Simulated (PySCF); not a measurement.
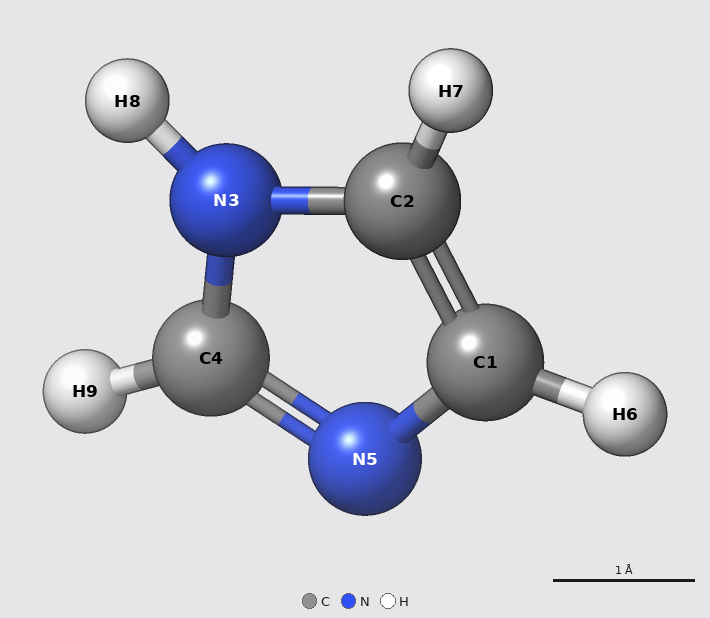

The atoms are numbered. The computed structure is the end point of a PBE0-D3(BJ)/def2-TZVP optimisation. No frequency run is at hand to confirm it as a minimum.

Give the bond lengths.

| bond | length (Å) | order |
| --- | --- | --- |
| C1–C2 | 1.366 | aromatic |
| C1–N5 | 1.368 | aromatic |
| C1–H6 | 1.079 | single |
| C2–N3 | 1.369 | aromatic |
| C2–H7 | 1.077 | single |
| N3–C4 | 1.356 | aromatic |
| N3–H8 | 1.004 | single |
| C4–N5 | 1.307 | aromatic |
| C4–H9 | 1.080 | single |

Timing: the PBE0-D3(BJ)/def2-TZVP geometry optimisation behind this needed 3 min of wall time on one thread of Arm Neoverse N1. Shared host.
